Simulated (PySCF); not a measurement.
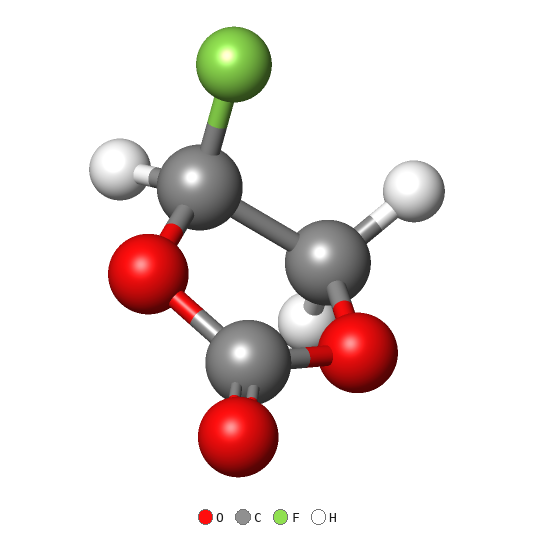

Figure drawn from computed geometries.

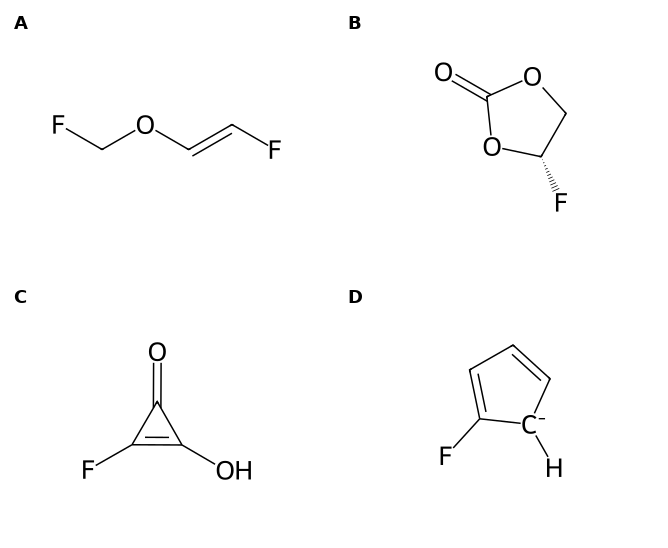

> The first picture shows one of the molecules drawn in the second. Which?

B, `O=C1OC[C@H](F)O1`.

Run times: 4 timed runs behind this (inputs of 7 to 10 atoms) needed 15 to 51 s of wall time each, on one thread (processor not recorded).
